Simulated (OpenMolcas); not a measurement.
# A workflow on GeN2H4 (SMILES [NH2][Ge][NH2])

We compute a single-point energy (HF/ANO-R0), then the energy (CASSCF(2,2)/ANO-R1), then an energy scan (CASPT2(2,2)/ANO-R1), then the energy along one coordinate (SC-NEVPT2(2,2)/ANO-R1), then the energy along one coordinate (MC-PDFT[tPBE](2,2)/ANO-R1) of GeN2H4. 

The results are computed with OpenMolcas 26.06.

## Step 1: Starting point

GeN2H4 has 7 atoms, charge 0, and is taken as a singlet. As SMILES, `[NH2][Ge][NH2]`. The coordinates come from a PBE0-D4/def2-TZVP relaxation. This is one conformer, not always the lowest.

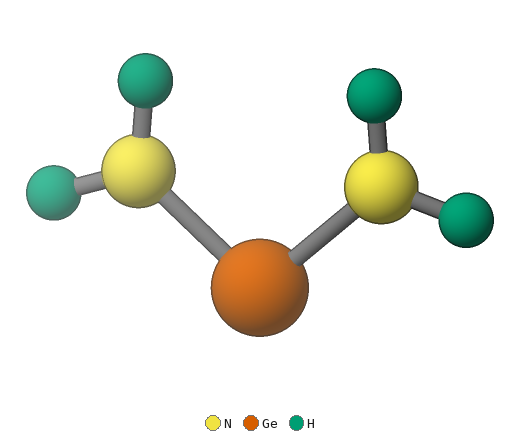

The structure, seen from a chosen angle (nitrogen yellow, germanium orange, hydrogen teal).

## Step 2: A single-point energy at HF/ANO-R0 (sfX2C) (run 1)

File geom.xyz:

```xyz
7

N     -1.179700     0.092100    -0.683900
Ge    -0.069700    -1.237600    -0.102500
N      1.194700    -0.165000     0.665000
H     -2.029900    -0.124000    -1.176400
H     -1.047800     1.084700    -0.566600
H      1.191600     0.842500     0.702200
H      2.002000    -0.560700     1.116500
```

File step1.input:

```
&GATEWAY
Coord=geom.xyz
Basis=ANO-R0
Group=NoSym
&SEWARD
&SCF
PrOrbitals=0
&LOCALISATION
Occupied
Freeze
Pipek-Mezey
&LOCALISATION
FileOrb=$Project.LocOrb
Virtual
Pipek-Mezey
```

Command:

```bash
$ export MOLCAS_MEM=1860
$ pymolcas step1.input > step1.log
```

The program printed:

```text
--- Start Module: gateway ---
[...]
--- Stop Module: gateway /rc=_RC_ALL_IS_WELL_ ---
[...]
      Basis functions           32
[...]
       Convergence after  11 Iterations
[...]
::    Total SCF energy                              -2207.9722150953
[...]
      Total spin, S                                     0.0000000000
[...]
      Total electronic charge=   50.000000
      Total            charge=   -0.000000
[...]
      Dipole Moment (debye):
      Origin of the operator (angstrom)=   -0.0455   -0.8612   -0.0733
                   X=  8.3415E-02               Y=  1.3573E+00               Z=  1.1173E-01           Total=  1.3645E+00
      Quadrupole Moment (debye*angstrom):
[...]
--- Start Module: localisation ---
[...]
--- Stop Module: localisation /rc=_RC_ALL_IS_WELL_ ---
--- Start Module: localisation ---
[...]
--- Stop Module: localisation /rc=_RC_ALL_IS_WELL_ ---
[...]
```

Wall time 4.2 s (1 thread of Arm Neoverse V1, shared host); peak memory 0.41 GiB.

## Step 3: A single-point energy at CASSCF(2,2)/ANO-R1 (sfX2C, RICD fitting) (run 2)

geom.xyz is that of step 2.

File step2.inp:

```
&GATEWAY
Coord=geom.xyz
Basis=ANO-R0
Group=NoSym
&SEWARD
&RASSCF
FileOrb=$CurrDir/step1.LocOrb
Alter=2
1 18 25
1 26 27
Spin=1
Nactel=2 0 0
Inactive=24
Ras2=2
OrbListing=Nothing
>>> COPY $Project.RunFile RUNFIL1
>>> COPY $Project.RasOrb INPORB
&GATEWAY
Coord=geom.xyz
Basis=ANO-R1
Group=NoSym
RICD
&SEWARD
>>> COPY $Project.RunFile RUNFIL2
&EXPBAS
&RASSCF
FileOrb=$Project.ExpOrb
Spin=1
Nactel=2 0 0
Inactive=24
Ras2=2
OrbListing=Nothing
```

Command:

```bash
$ export MOLCAS_MEM=1860
$ pymolcas step2.inp > step2.log
```

The program printed:

```text
--- Start Module: gateway ---
[...]
      Basis functions           32
[...]
      Number of active orbitals                  2
[...]
      Spin quantum number                      0.0
[...]
      Active orbitals                            2
[...]
      Number of CSFs                             3
[...]
      Number of root(s) required                 1
[...]
      Convergence after 14 iterations
[...]
      printout of CI-coefficients larger than  0.05 for root  1
      energy=   -2207.985737
      conf/sym  11     Coeff  Weight
             1  20   0.99503 0.99009
             3  02  -0.09954 0.00991
      Natural orbitals and occupation numbers for root  1
      sym 1:   1.980183   0.019817
      ************************************************************************************************************************
      *                                                    Final results                                                     *
[...]
::    RASSCF root number  1 Total energy:  -2207.98573661
[...]
      Basis functions           87
[...]
      Convergence after 14 iterations
[...]
      Natural orbitals and occupation numbers for root  1
      sym 1:   1.983534   0.016466
      ************************************************************************************************************************
      *                                                    Final results                                                     *
[...]
::    RASSCF root number  1 Total energy:  -2208.52068741
[...]
      Total electronic charge=   50.000000
      Total            charge=   -0.000000
[...]
      Dipole Moment (debye):
      Origin of the operator (angstrom)=   -0.0455   -0.8612   -0.0733
                   X=  1.2049E-01               Y=  1.2796E+00               Z=  1.3156E-01           Total=  1.2919E+00
      Quadrupole Moment (debye*angstrom):
[...]
```

It took 14 s on 1 thread of Arm Neoverse V1, shared host; peak memory 0.41 GiB.

## Step 4: An energy scan at CASPT2(2,2)/ANO-R1 (sfX2C, RICD fitting, ipea shift 0.25 Eh, pt2 variant SS) (run 3)

File step3.inp:

```
* GeH4N2 CASPT2
>>> COPY $CurrDir/step2.RasOrb $Project.RasOrb
>>> ForEach K in (1, 2, 3, 4, 5, 6, 7, 8, 9)

&GATEWAY
 Coord=$CurrDir/point$K.xyz
 Basis=ANO-R1
 Group=NoSym
 RICD

&SEWARD

&RASSCF
 FileOrb=$Project.RasOrb
 Spin=1
 Nactel=2 0 0
 Inactive=24
 Ras2=2
 OrbListing=Nothing

&CASPT2
 Imaginary=0.2
 Frozen=11
>>> EndDo
```

Command:

```bash
$ export MOLCAS_MEM=1860
$ pymolcas step3.inp > step3.log
```

The program printed:

```text
[...]
      Basis functions           87
[...]
      Number of active orbitals                  2
[...]
      Spin quantum number                      0.0
[...]
      Active orbitals                            2
[...]
      Number of CSFs                             3
[...]
      Number of root(s) required                 1
[...]
      Convergence after 10 iterations
[...]
      printout of CI-coefficients larger than  0.05 for root  1
      energy=   -2208.507767
      conf/sym  11     Coeff  Weight
             1  20   0.99719 0.99439
             3  02  -0.07490 0.00561
      Natural orbitals and occupation numbers for root  1
      sym 1:   1.988781   0.011219
      ************************************************************************************************************************
      *                                                    Final results                                                     *
[...]
::    RASSCF root number  1 Total energy:  -2208.50776741
[...]
::    CASPT2 Root  1     Total energy:  -2209.31033898
[...]
      Convergence after 11 iterations
[...]
      Natural orbitals and occupation numbers for root  1
      sym 1:   1.983535   0.016465
      ************************************************************************************************************************
      *                                                    Final results                                                     *
[...]
      Convergence after 12 iterations
[...]
      Convergence after 12 iterations
[...]
      Convergence after 11 iterations
[...]
::    RASSCF root number  1 Total energy:  -2208.34458152
[...]
::    CASPT2 Root  1     Total energy:  -2209.13024410
[...]
      Convergence after 11 iterations
[...]
::    RASSCF root number  1 Total energy:  -2208.33467309
[...]
      Reference weight:           0.84845
[...]
::    CASPT2 Root  1     Total energy:  -2209.11721990
[...]
```

Run time: 97 s. Hardware: 1 thread of Arm Neoverse V1, shared host; peak memory 0.15 GiB.

The scan, from its lowest point:

| H4–N1 (Å) | energy (kJ/mol) |
| --- | --- |
| 0.905 | 33.6 |
| 1.006 | 0.0 |
| 1.107 | 16.3 |
| 1.258 | 84.0 |
| 1.459 | 196.9 |
| 1.710 | 324.3 |
| 2.012 | 432.2 |
| 2.414 | 506.4 |
| 3.018 | 540.6 |

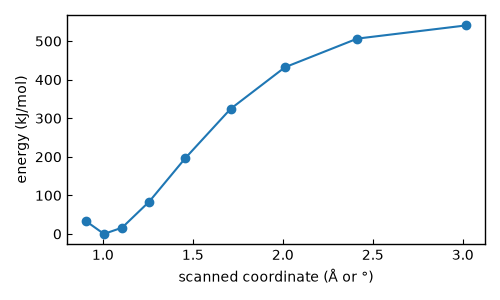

Energy along the scan.

## Step 5: An energy scan at SC-NEVPT2(2,2)/ANO-R1 (sfX2C, RICD fitting, pt2 variant SC-NEVPT2) (run 4)

File step4.inp:

```
* GeH4N2 NEVPT2
>>> COPY $CurrDir/step2.RasOrb $Project.RasOrb
>>> ForEach K in (1, 2, 3, 4, 5, 6, 7, 8, 9)
&GATEWAY
COORD=$CurrDir/point$K.xyz
BASIS=ANO-R1
GROUP=NoSym
RICD
&SEWARD
&RASSCF
FILEORB=$Project.RasOrb
SPIN=1
NACTEL=2 0 0
INACTIVE=24
RAS2=2
ORBLISTING=Nothing
&CASPT2
SC-NEVPT2
FROZEN=11
>>> EndDo
```

Command:

```bash
$ export MOLCAS_MEM=1860
$ pymolcas step4.inp > step4.log
```

The program printed:

```text
--- Start Module: gateway ---
[...]
      Basis functions           87
[...]
      Number of active orbitals                  2
[...]
      Spin quantum number                      0.0
[...]
      Active orbitals                            2
[...]
      Number of CSFs                             3
[...]
      Number of root(s) required                 1
[...]
      Convergence after 10 iterations
[...]
      printout of CI-coefficients larger than  0.05 for root  1
      energy=   -2208.507767
      conf/sym  11     Coeff  Weight
             1  20   0.99719 0.99439
             3  02  -0.07490 0.00561
      Natural orbitals and occupation numbers for root  1
      sym 1:   1.988781   0.011219
      ************************************************************************************************************************
      *                                                    Final results                                                     *
[...]
::    RASSCF root number  1 Total energy:  -2208.50776741
[...]
::    SC-NEVPT2 Root  1     Total energy:  -2209.30779828
[...]
      Convergence after 11 iterations
[...]
      Natural orbitals and occupation numbers for root  1
      sym 1:   1.983535   0.016465
      ************************************************************************************************************************
      *                                                    Final results                                                     *
[...]
      Convergence after 12 iterations
[...]
      Convergence after 12 iterations
[...]
      Convergence after 11 iterations
[...]
::    RASSCF root number  1 Total energy:  -2208.34458152
[...]
::    SC-NEVPT2 Root  1     Total energy:  -2209.12613759
[...]
      Convergence after 11 iterations
[...]
::    RASSCF root number  1 Total energy:  -2208.33467309
[...]
::    SC-NEVPT2 Root  1     Total energy:  -2209.11338483
[...]
```

It took 94 s on 1 thread of Arm Neoverse V1, shared host; peak memory 0.15 GiB.

The scan, from its lowest point:

```
H4–N1 (Å)  energy (kJ/mol)
    0.905             35.4
    1.006              0.0
    1.107             14.8
    1.258             81.0
    1.459            194.0
    1.710            324.3
    2.012            436.2
    2.414            512.3
    3.018            545.8
```

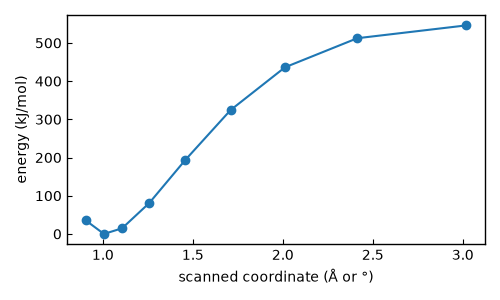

Energy along the scan.

## Step 6: The energy along one coordinate at MC-PDFT[tPBE](2,2)/ANO-R1 (sfX2C, RICD fitting) (run 5)

File step5.input:

```
* GeH4N2 MC-PDFT
>>> EXPORT MOLCAS_PRINT=2
>>> COPY $CurrDir/step2.RasOrb $Project.RasOrb
>>> ForEach K in (1, 2, 3, 4, 5, 6, 7, 8, 9)

&GATEWAY
 COORD
 $CurrDir/point$K.xyz
 BASIS
 ANO-R1
 GROUP
 NoSym
 RICD

&SEWARD

&RASSCF
 FILEORB
 $Project.RasOrb
 SPIN
 1
 NACTEL
 2 0 0
 INACTIVE
 24
 RAS2
 2
 ORBLISTING
 Nothing

&MCPDFT
 KSDFT
 T:PBE
>>> EndDo
```

Command:

```bash
$ export MOLCAS_MEM=1860
$ pymolcas step5.input > step5.log
```

The program printed:

```text
--- Start Module: gateway ---
[...]
      Basis functions           87
[...]
      Number of active orbitals                  2
[...]
      Spin quantum number                      0.0
[...]
      Active orbitals                            2
[...]
      Number of CSFs                             3
[...]
      Number of root(s) required                 1
[...]
      Convergence after 10 iterations
[...]
      printout of CI-coefficients larger than  0.05 for root  1
      energy=   -2208.507767
      conf/sym  11     Coeff  Weight
             1  20   0.99719 0.99439
             3  02  -0.07490 0.00561
      Natural orbitals and occupation numbers for root  1
      sym 1:   1.988781   0.011219
      ************************************************************************************************************************
      *                                                    Final results                                                     *
[...]
::    RASSCF root number  1 Total energy:  -2208.50776741
[...]
::    MCPDFT root number  1 Total energy:  -2210.42241887
[...]
      Convergence after 11 iterations
[...]
      Natural orbitals and occupation numbers for root  1
      sym 1:   1.983535   0.016465
      ************************************************************************************************************************
      *                                                    Final results                                                     *
[...]
      Convergence after 12 iterations
[...]
      Convergence after 12 iterations
[...]
      Convergence after 11 iterations
[...]
::    RASSCF root number  1 Total energy:  -2208.34458152
[...]
::    MCPDFT root number  1 Total energy:  -2210.23605511
[...]
      Convergence after 11 iterations
[...]
::    RASSCF root number  1 Total energy:  -2208.33467309
[...]
::    MCPDFT root number  1 Total energy:  -2210.22229324
[...]
```

Wall time 100 s (1 thread of Arm Neoverse V1, shared host); peak memory 0.15 GiB.

The scan, from its lowest point:

| H4–N1 (Å) | energy (kJ/mol) |
| --- | --- |
| 0.905 | 34.4 |
| 1.006 | 0.0 |
| 1.107 | 14.9 |
| 1.258 | 80.6 |
| 1.459 | 192.8 |
| 1.710 | 324.0 |
| 2.012 | 440.8 |
| 2.414 | 523.7 |
| 3.018 | 559.8 |

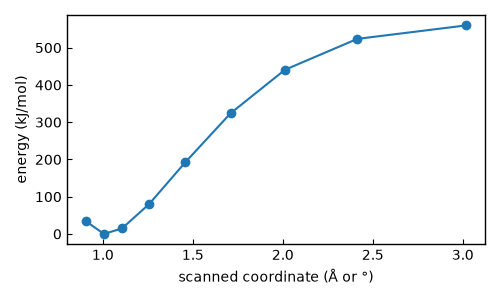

Energy along the scan.

## Step 7: Summary of results

| quantity | value |
| --- | --- |
| run 1, HF/ANO-R0: total energy | -2207.97222 Eh |
| run 1, HF/ANO-R0: dipole moment | 1.36 D |
| run 1, HF/ANO-R0: HOMO energy | -9.05 eV |
| run 1, HF/ANO-R0: LUMO energy | 3.04 eV |
| run 1, HF/ANO-R0: HOMO–LUMO gap | 12.10 eV |
| run 2, CASSCF(2,2)/ANO-R1: total energy | -2208.52069 Eh |
| run 2, CASSCF(2,2)/ANO-R1: dipole moment (CASSCF density) | 1.29 D |
| run 3, CASPT2(2,2)/ANO-R1: lowest energy of the scan | -2209.32314 Eh |
| run 4, SC-NEVPT2(2,2)/ANO-R1: lowest energy of the scan | -2209.32127 Eh |
| run 5, MC-PDFT[tPBE](2,2)/ANO-R1: lowest energy of the scan | -2210.43552 Eh |

In words: Mulliken charges (run 1, HF/ANO-R0) run from -0.75 on N1 to +0.53 on Ge2.
